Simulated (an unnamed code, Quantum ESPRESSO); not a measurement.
# Mode couplings of Ag (Fm-3m) in a second program, part 2 of 5

Each step names its level of theory.

So far. Step 2 (Relaxation): The largest force is now zero by symmetry and the largest stress component 6.4e-4 GPa. Step 3 (Second program, ground state): With these potentials, mesh and smearing the cell is at -1.1 GPa. The relaxed cell has a = 4.151 Å (conventional setting).

### Step 4. Phonons and couplings with ph.x: Fermi–Dirac smearing of 0.1 eV

Level of this step: DFT PBE, scalar-relativistic, plane waves, GBRV ultrasoft pseudopotentials (Quantum ESPRESSO).

ph.x gives each mode's frequency and linewidth; λ of a mode follows from Gaussian double-delta sums over the k mesh, here at four widths.

The input, ph.in:

```
phonons and couplings
&inputph
   prefix = 'x'
   outdir = './tmp'
   tr2_ph = 1.0d-15
   fildyn = 'x.dyn'
   fildvscf = 'dvscf'
   ldisp = .true.
   nq1 = 3
   nq2 = 3
   nq3 = 3
   electron_phonon = 'simple'
   el_ph_ngauss = 0
   el_ph_sigma = 0.00734986
   el_ph_nsigma = 4
   alpha_mix(1) = 0.5
   amass(1) = 107.8682
/
```

On the command line:

```bash
$ OMP_NUM_THREADS=1 mpirun -n 4 ph.x -nk 4 -in ph.in > ph.x.log
```

The program printed:

```text
[banner, memory and clock lines left out]
Program PHONON v.7.5

     ./tmp/x.save/

     IMPORTANT: XC functional enforced from input :
     Exchange-correlation= PBE
                           (   1   4   3   4   0   0   0)
     Any further DFT definition will be discarded
     Please, verify this is what you really want

     G-vector sticks info

     Reading collected, re-writing distributed wavefunctions in ./tmp/

     Dynamical matrices for ( 3, 3, 3)  uniform grid of q-points
     (   4 q-points):
       N         xq(1)         xq(2)         xq(3)
       1   0.000000000   0.000000000   0.000000000
       2   0.235702260   0.235702260  -0.235702260
       3   0.471404521   0.000000000  -0.000000000
       4  -0.000000000  -0.471404521   0.471404521

     Number and degeneracy of irreps per q-point
       N         xq(1)         xq(2)         xq(3)   N irreps
       1   0.000000000   0.000000000   0.000000000       1
        3
       2   0.235702260   0.235702260  -0.235702260       2
        1   2
       3   0.471404521   0.000000000  -0.000000000       2
        1   2
       4  -0.000000000  -0.471404521   0.471404521       3
     No degeneracy

     Saving dvscf to file. Distribute only q points, not irreducible representations.

     Calculation of q =    0.0000000   0.0000000   0.0000000

     phonons and couplings

     bravais-lattice index     =            0
     lattice parameter (alat)  =       5.5472  a.u.
     unit-cell volume          =     120.7019 (a.u.)^3
     number of atoms/cell      =            1
     number of atomic types    =            1
     kinetic-energy cut-off    =      45.0000  Ry
     charge density cut-off    =     360.0000  Ry
     convergence threshold     =      1.0E-15
     beta                      =       0.5000
     number of iterations used =            4
     Exchange-correlation= PBE
                           (   1   4   3   4   0   0   0)

     celldm(1)=    5.54723  celldm(2)=    0.00000  celldm(3)=    0.00000
     celldm(4)=    0.00000  celldm(5)=    0.00000  celldm(6)=    0.00000

     crystal axes: (cart. coord. in units of alat)
               a(1) = (  0.0000  0.7071  0.7071 )
               a(2) = (  0.7071  0.0000  0.7071 )
               a(3) = (  0.7071  0.7071  0.0000 )

     reciprocal axes: (cart. coord. in units 2 pi/alat)
               b(1) = ( -0.7071  0.7071  0.7071 )
               b(2) = (  0.7071 -0.7071  0.7071 )
               b(3) = (  0.7071  0.7071 -0.7071 )

     Atoms inside the unit cell:

     Cartesian axes

     site n.  atom      mass           positions (alat units)
        1  Ag    107.8682   tau(    1) = (    0.00000    0.00000    0.00000  )

     Computing dynamical matrix for
                    q = (   0.0000000   0.0000000   0.0000000 )

     49 Sym.Ops. (with q -> -q+G )

     G cutoff =  280.6050  (  13851 G-vectors)     FFT grid: ( 36, 36, 36)
     G cutoff =  140.3025  (   4957 G-vectors)  smooth grid: ( 24, 24, 24)

     number of k points=    72  Fermi-Dirac smearing, width (Ry)=  0.0073

     PseudoPot. # 1 for Ag read from file:
     ./pseudo/Ag.upf
     Pseudo is Ultrasoft + core correction, Zval = 19.0
     Using radial grid of  887 points,  6 beta functions with:
                l(1) =   0
                l(2) =   0
                l(3) =   1
                l(4) =   1
                l(5) =   2
                l(6) =   2
     Q(r) pseudized with  6 coefficients,  rinner =    1.300   1.300   1.300
                                                       1.300   1.300

     Mode symmetry, O_h (m-3m)  point group:

     Atomic displacements:
     There are    1 irreducible representations

     Representation     1      3 modes -  To be done

     Alpha used in Ewald sum =   2.8000

     Representation #   1 modes #   1   2   3

     Self-consistent Calculation

     Pert. #  1: Fermi energy shift (Ry) =    -5.5145E-25     0.0000E+00
     Pert. #  2: Fermi energy shift (Ry) =    -8.6165E-25     2.0062E-36
     Pert. #  3: Fermi energy shift (Ry) =     7.5825E-25     6.2693E-37

      thresh= 1.000E-02 alpha_mix =  0.500 |ddv_scf|^2 =  1.069E-05

     Pert. #  1: Fermi energy shift (Ry) =     2.1972E-25     5.2897E-38
     Pert. #  2: Fermi energy shift (Ry) =    -4.0390E-26     7.3468E-39
     Pert. #  3: Fermi energy shift (Ry) =     3.2312E-27    -4.8979E-39

      thresh= 3.270E-04 alpha_mix =  0.500 |ddv_scf|^2 =  6.087E-07

     Pert. #  1: Fermi energy shift (Ry) =    -5.1699E-26     2.9387E-39
     Pert. #  2: Fermi energy shift (Ry) =    -1.7233E-26     4.1632E-39
     Pert. #  3: Fermi energy shift (Ry) =    -7.9702E-26     2.4489E-39

      thresh= 7.802E-05 alpha_mix =  0.500 |ddv_scf|^2 =  6.126E-10

     Pert. #  1: Fermi energy shift (Ry) =    -4.5236E-26     7.0407E-40
     Pert. #  2: Fermi energy shift (Ry) =    -2.4234E-26     3.7882E-40
     Pert. #  3: Fermi energy shift (Ry) =     3.7697E-26    -8.8009E-41

      thresh= 2.475E-06 alpha_mix =  0.500 |ddv_scf|^2 =  6.004E-12

     Pert. #  1: Fermi energy shift (Ry) =     3.0158E-26     2.2959E-41
     Pert. #  2: Fermi energy shift (Ry) =    -1.9118E-26     2.6785E-41
     Pert. #  3: Fermi energy shift (Ry) =     4.8468E-27    -7.6530E-42

      thresh= 2.450E-07 alpha_mix =  0.500 |ddv_scf|^2 =  4.192E-13

     Pert. #  1: Fermi energy shift (Ry) =     7.5394E-26     1.9132E-41
     Pert. #  2: Fermi energy shift (Ry) =     9.4243E-27     3.5873E-41
     Pert. #  3: Fermi energy shift (Ry) =     1.6156E-27     4.7831E-42

      thresh= 6.474E-08 alpha_mix =  0.500 |ddv_scf|^2 =  1.455E-15

     Pert. #  1: Fermi energy shift (Ry) =     2.1541E-26     9.5662E-42
     Pert. #  2: Fermi energy shift (Ry) =    -3.3120E-26    -3.9461E-42
     Pert. #  3: Fermi energy shift (Ry) =     1.4002E-26    -4.0656E-42

      thresh= 3.814E-09 alpha_mix =  0.500 |ddv_scf|^2 =  5.042E-17

     End of self-consistent calculation

     Convergence has been achieved

     Number of q in the star =    1
     List of q in the star:
          1   0.000000000   0.000000000   0.000000000

     Diagonalizing the dynamical matrix

     q = (    0.000000000   0.000000000   0.000000000 )

 **************************************************************************
     freq (    1) =       0.135242 [THz] =       4.511185 [cm-1]
     freq (    2) =       0.135242 [THz] =       4.511185 [cm-1]
     freq (    3) =       0.135242 [THz] =       4.511185 [cm-1]
 **************************************************************************

     Mode symmetry, O_h (m-3m)  point group:

     freq (   1-   3) =          4.5  [cm-1]   --> T_1u G_15  G_4- I

     Gaussian Broadening:   0.007 Ry, ngauss=   0
[...]
kinetic-energy cutoff     =      45.0000  Ry
     charge density cutoff     =     360.0000  Ry
     Exchange-correlation= PBE
                           (   1   4   3   4   0   0   0)

     celldm(1)=   5.547232  celldm(2)=   0.000000  celldm(3)=   0.000000
     celldm(4)=   0.000000  celldm(5)=   0.000000  celldm(6)=   0.000000

     crystal axes: (cart. coord. in units of alat)
               a(1) = (   0.000000   0.707107   0.707107 )
               a(2) = (   0.707107   0.000000   0.707107 )
               a(3) = (   0.707107   0.707107   0.000000 )

     reciprocal axes: (cart. coord. in units 2 pi/alat)
               b(1) = ( -0.707107  0.707107  0.707107 )
               b(2) = (  0.707107 -0.707107  0.707107 )
               b(3) = (  0.707107  0.707107 -0.707107 )

     PseudoPot. # 1 for Ag read from file:
     ./pseudo/Ag.upf
     Pseudo is Ultrasoft + core correction, Zval = 19.0
     Using radial grid of  887 points,  6 beta functions with:
[...]
l(5) =   2
                l(6) =   2
     Q(r) pseudized with  6 coefficients,  rinner =    1.300   1.300   1.300
                                                       1.300   1.300

     atomic species   valence    mass     pseudopotential
     Ag               19.00   107.86820     Ag( 1.00)

     48 Sym. Ops., with inversion, found

   Cartesian axes

     site n.     atom                  positions (alat units)
         1        Ag     tau(   1) = (   0.0000000   0.0000000   0.0000000  )

     number of k points=  1020  Fermi-Dirac smearing, width (Ry)=  0.0073

     Number of k-points >= 100: set verbosity='high' to print them.

     Dense  grid:    13851 G-vectors     FFT dimensions: (  36,  36,  36)

     Smooth grid:     4957 G-vectors     FFT dimensions: (  24,  24,  24)

     The potential is recalculated from file :
     ./tmp/_ph0/x.q_4/x.save/charge-density

     Starting wfcs are   13 atomic +    4 random wfcs

     Band Structure Calculation
     Davidson diagonalization with overlap

     ethr =  5.26E-11,  avg # of iterations = 15.7

     End of band structure calculation

     Number of k-points >= 100: set verbosity='high' to print the bands.

     the Fermi energy is    16.2591 ev

     Writing config to output data dir ./tmp/_ph0/x.q_4/x.save/ :
     XML data file

     phonons and couplings

     bravais-lattice index     =            0
     lattice parameter (alat)  =       5.5472  a.u.
     unit-cell volume          =     120.7019 (a.u.)^3
     number of atoms/cell      =            1
     number of atomic types    =            1
     kinetic-energy cut-off    =      45.0000  Ry
     charge density cut-off    =     360.0000  Ry
     convergence threshold     =      1.0E-15
     beta                      =       0.5000
     number of iterations used =            4
     Exchange-correlation= PBE
                           (   1   4   3   4   0   0   0)

     celldm(1)=    5.54723  celldm(2)=    0.00000  celldm(3)=    0.00000
     celldm(4)=    0.00000  celldm(5)=    0.00000  celldm(6)=    0.00000

     crystal axes: (cart. coord. in units of alat)
               a(1) = (  0.0000  0.7071  0.7071 )
               a(2) = (  0.7071  0.0000  0.7071 )
               a(3) = (  0.7071  0.7071  0.0000 )

     reciprocal axes: (cart. coord. in units 2 pi/alat)
               b(1) = ( -0.7071  0.7071  0.7071 )
               b(2) = (  0.7071 -0.7071  0.7071 )
               b(3) = (  0.7071  0.7071 -0.7071 )

     Atoms inside the unit cell:

     Cartesian axes

     site n.  atom      mass           positions (alat units)
        1  Ag    107.8682   tau(    1) = (    0.00000    0.00000    0.00000  )

     Computing dynamical matrix for
                    q = (  -0.0000000  -0.4714045   0.4714045 )

      4 Sym.Ops. (no q -> -q+G )

     G cutoff =  280.6050  (  13851 G-vectors)     FFT grid: ( 36, 36, 36)
     G cutoff =  140.3025  (   4957 G-vectors)  smooth grid: ( 24, 24, 24)

     number of k points=  1020  Fermi-Dirac smearing, width (Ry)=  0.0073

     PseudoPot. # 1 for Ag read from file:
     ./pseudo/Ag.upf
     Pseudo is Ultrasoft + core correction, Zval = 19.0
     Using radial grid of  887 points,  6 beta functions with:
                l(1) =   0
                l(2) =   0
                l(3) =   1
                l(4) =   1
                l(5) =   2
                l(6) =   2
     Q(r) pseudized with  6 coefficients,  rinner =    1.300   1.300   1.300
                                                       1.300   1.300

     Mode symmetry, C_2v (mm2)  point group:

     Atomic displacements:
     There are    3 irreducible representations

     Representation     1      1 modes -  To be done

     Representation     2      1 modes -  To be done

     Representation     3      1 modes -  To be done

     Alpha used in Ewald sum =   2.8000

     Representation #   1 mode #   1

     Self-consistent Calculation

[...]
End of self-consistent calculation

     Convergence has been achieved

     Representation #   2 mode #   2

     Self-consistent Calculation

[...]
End of self-consistent calculation

     Convergence has been achieved

     Representation #   3 mode #   3

     Self-consistent Calculation

      thresh= 1.000E-02 alpha_mix =  0.500 |ddv_scf|^2 =  5.506E-04

      thresh= 2.347E-03 alpha_mix =  0.500 |ddv_scf|^2 =  1.408E-05

      thresh= 3.752E-04 alpha_mix =  0.500 |ddv_scf|^2 =  3.288E-07

      thresh= 5.734E-05 alpha_mix =  0.500 |ddv_scf|^2 =  1.126E-09

      thresh= 3.355E-06 alpha_mix =  0.500 |ddv_scf|^2 =  2.700E-11

      thresh= 5.197E-07 alpha_mix =  0.500 |ddv_scf|^2 =  1.389E-12

      thresh= 1.179E-07 alpha_mix =  0.500 |ddv_scf|^2 =  7.769E-15

      thresh= 8.814E-09 alpha_mix =  0.500 |ddv_scf|^2 =  3.810E-16

     End of self-consistent calculation

     Convergence has been achieved

     Number of q in the star =   12
     List of q in the star:
[...]
5  -0.471404521   0.471404521   0.000000000
          6   0.471404521  -0.471404521   0.000000000
          7  -0.471404521  -0.471404521  -0.000000000
          8   0.000000000   0.471404521  -0.471404521
          9   0.471404521  -0.000000000  -0.471404521
         10   0.471404521  -0.000000000   0.471404521
         11  -0.471404521   0.000000000  -0.471404521
         12  -0.471404521  -0.000000000   0.471404521

     Diagonalizing the dynamical matrix

     q = (   -0.000000000  -0.471404521   0.471404521 )

 **************************************************************************
     freq (    1) =       2.600737 [THz] =      86.751255 [cm-1]
     freq (    2) =       3.848059 [THz] =     128.357434 [cm-1]
     freq (    3) =       3.902106 [THz] =     130.160247 [cm-1]
 **************************************************************************

     Mode symmetry, C_2v (mm2)  point group:

     freq (   1-   1) =         86.8  [cm-1]   --> B_1  D_3  S_3
     freq (   2-   2) =        128.4  [cm-1]   --> B_2  D_4  S_4
     freq (   3-   3) =        130.2  [cm-1]   --> A_1  D_1  S_1

     Gaussian Broadening:   0.007 Ry, ngauss=   0
     DOS =  2.270108 states/spin/Ry/Unit Cell at Ef= 16.267900 eV
     double delta at Ef = 57.454671
[...]
Gaussian Broadening:   0.015 Ry, ngauss=   0
     DOS =  2.195463 states/spin/Ry/Unit Cell at Ef= 16.252638 eV
     double delta at Ef = 21.439432
[...]
lambda(    2)=  0.1289   gamma=    4.00 GHz
     lambda(    3)=  0.1073   gamma=    3.42 GHz

     Gaussian Broadening:   0.022 Ry, ngauss=   0
     DOS =  2.223255 states/spin/Ry/Unit Cell at Ef= 16.263762 eV
     double delta at Ef = 14.321140
     lambda(    1)=  0.1050   gamma=    1.51 GHz
     lambda(    2)=  0.0843   gamma=    2.65 GHz
     lambda(    3)=  0.1080   gamma=    3.49 GHz

     Gaussian Broadening:   0.029 Ry, ngauss=   0
     DOS =  2.160033 states/spin/Ry/Unit Cell at Ef= 16.280343 eV
     double delta at Ef = 11.494389
     lambda(    1)=  0.0753   gamma=    1.05 GHz
     lambda(    2)=  0.0728   gamma=    2.22 GHz
     lambda(    3)=  0.1016   gamma=    3.19 GHz
```

Hardware: 4 MPI ranks of Intel Xeon Platinum 8375C at 2.90GHz (Ice Lake), shared host.

This step gave:

- highest frequency, solved or plainly interpolated: 138.0 cm⁻¹
- omega log against width: 13.78, 13.94, 13.68, 13.48 meV, at widths 0.1 to 0.4 eV

As ph.x prints them, no sum rule imposed; at the zone centre the sum is no linewidth. Double-delta sums:

| q1 | q2 | q3 | star | mode | omega (meV) | lambda_q, sigma 0.1 eV | lambda_q, sigma 0.2 eV | lambda_q, sigma 0.3 eV | lambda_q, sigma 0.4 eV | half width at sigma 0.2 (meV) |
| --- | --- | --- | --- | --- | --- | --- | --- | --- | --- | --- |
| 0 | 0 | 0 | 1 | 1 | 0.5593 | 0 | 0 | 0 | 0 | 0 |
| 0 | 0 | 0 | 1 | 2 | 0.5593 | 0 | 0 | 0 | 0 | 0 |
| 0 | 0 | 0 | 1 | 3 | 0.5593 | 0 | 0 | 0 | 0 | 0 |
| 0 | 0 | 0.3333 | 8 | 1 | 7.506 | 0.0032 | 0.011 | 0.0292 | 0.0355 | 3.31e-4 |
| 0 | 0 | 0.3333 | 8 | 2 | 7.506 | 0.0032 | 0.011 | 0.0292 | 0.0355 | 3.31e-4 |
| 0 | 0 | 0.3333 | 8 | 3 | 17.11 | 0.1666 | 0.0823 | 0.0686 | 0.0637 | 0.0122 |
| 0 | 0.3333 | 0.3333 | 6 | 1 | 11.25 | 0.1567 | 0.0513 | 0.0372 | 0.035 | 0.003309 |
| 0 | 0.3333 | 0.3333 | 6 | 2 | 11.25 | 0.1567 | 0.0513 | 0.0372 | 0.035 | 0.003309 |
| 0 | 0.3333 | 0.3333 | 6 | 3 | 17.09 | 0.549 | 0.2282 | 0.1347 | 0.0889 | 0.03379 |
| 0 | 0.3333 | -0.3333 | 12 | 1 | 10.76 | 0.4848 | 0.1827 | 0.105 | 0.0753 | 0.01071 |
| 0 | 0.3333 | -0.3333 | 12 | 2 | 15.91 | 0.3987 | 0.1289 | 0.0843 | 0.0728 | 0.01654 |
| 0 | 0.3333 | -0.3333 | 12 | 3 | 16.14 | 0.0881 | 0.1073 | 0.108 | 0.1016 | 0.01414 |

Mean over the q mesh without its centre; few wavevectors enter, so none of the widths can be taken as converged. The coupling constant λ, lambda by Gaussian width:

| Gaussian width (eV) | coupling constant λ, lambda |
| --- | --- |
| 0.100 | 0.701 |
| 0.200 | 0.302 |
| 0.300 | 0.225 |
| 0.400 | 0.193 |

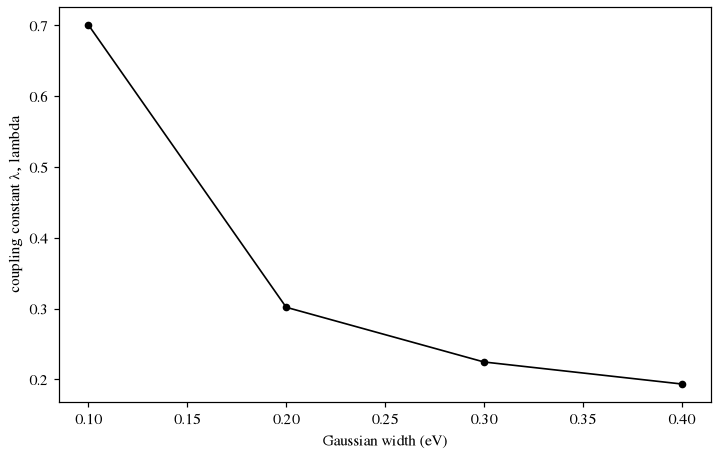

Coupling constant λ, lambda, plotted against Gaussian width.

λ runs from 0.701 at 0.1 eV to 0.193 at 0.4 eV.

(Continued in part 3 of 5.)

[Logs are printed without paths, hosts, clocks, repeated set-up lines and the standing remarks that a program may print on its own settings, such as how far it seeks lower states.]

[Hosts, paths, dates, database ids (printed as entryN), source tags and the programs' standing remarks are cut or masked in the printed files.]
